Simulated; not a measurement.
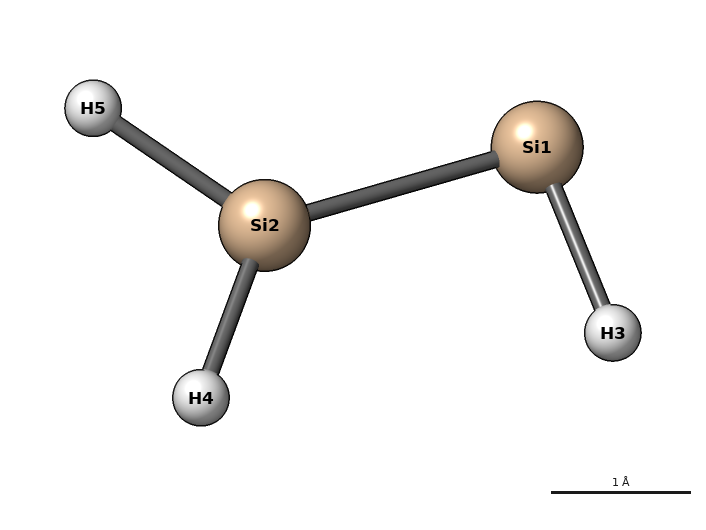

The view is orthographic, and the bar gives the scale. The species has charge −1 and is a spin singlet. Computed geometry: PBE0-D4/def2-TZVPD optimisation. No frequency run is at hand to confirm it as a minimum.

Give an XYZ file in the frame of the picture: x to the right, y up, z towards the viewer, origin at the mean of the atomic positions.

```xyz
5
Si2H3
Si   1.42   0.69  -0.67
Si  -0.56   0.12   0.08
H    1.96  -0.66  -0.16
H   -1.02  -1.13   0.79
H   -1.80   0.97  -0.03
```

Run time: the PBE0-D4/def2-TZVPD run behind this (5 atoms in its input) took 7 s of wall time on 2 threads of Arm Neoverse V2. The host was shared, so the time is rough. The program was a development build.
